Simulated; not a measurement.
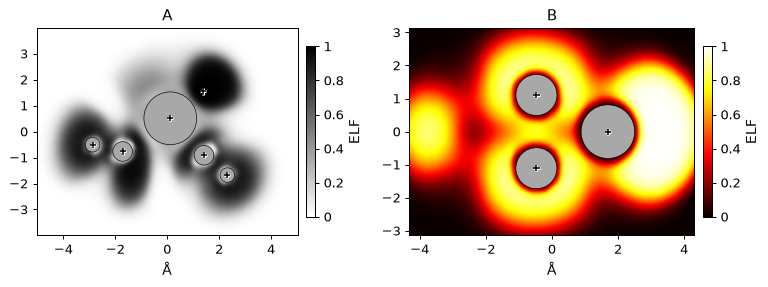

The ELF of 2 systems, each on a plane through atoms (crosses mark nuclei in the plane; grey discs cover the cores).

Computed with an electronic-structure code, UKS PBE0-D4/def2-TZVPD.

System 1: Al₂P₂ (charge −1, doublet), the plane of atoms P3, Al2 and P4. Geometry: B3LYP-D4/def2-TZVPD.

```yaml
atoms:
  - { symbol: Al, position_ang: [-1.5483, -0.0195, -1.4117] }
  - { symbol: Al, position_ang: [1.1550, -0.3486, 1.7132] }
  - { symbol: P, position_ang: [0.6512, -0.7019, -0.6374] }
  - { symbol: P, position_ang: [-0.2579, 1.0700, 0.3359] }
```

System 2: C₄HIrO₄ (charge −1, doublet), the plane of atoms C3, Ir1 and C9. Geometry: PBE-D4/def2-SVPD; core potentials replace the inner electrons of Ir.

```xyz
10

Ir   -0.0579   -0.0969    0.2720
H    -0.0086    0.0305    1.9064
C    -0.0460   -0.1191   -1.9621
O     0.3828    0.6363   -2.7683
C     1.8596   -0.0725    0.2816
O     3.0345   -0.0372    0.3516
C    -1.0149    1.5648    0.2454
O    -1.5842    2.5943    0.2940
C    -1.0010   -1.7555    0.5356
O    -1.5643   -2.7447    0.8438
```

Q: Which map belongs to which system?

A: Panel A is system 2, C₄HIrO₄: the plane holds Ir, H, C and O. C–O (1.19 Å): the ELF peaks at about 0.85 between the atoms (a multiple bond). Panel B is system 1, Al₂P₂: the plane holds Al and P. P–P (2.22 Å): the ELF peaks at about 0.75 between the atoms: a covalent bond.

Timing: of two timed runs behind this (PBE0-D4/def2-TZVPD single point; inputs of 4 to 10 atoms), the shorter needed 14 s of wall time and the longer 29 s, on 2 to 4 threads of AMD EPYC 7R43 or Intel Xeon Platinum 8259CL. Launch command of the longer: `dft run in.yaml --threads 4 --pin off --events-out ev --progress --plain --max-ram 8704MiB`. The hosts were shared with other jobs. The program was a development build.
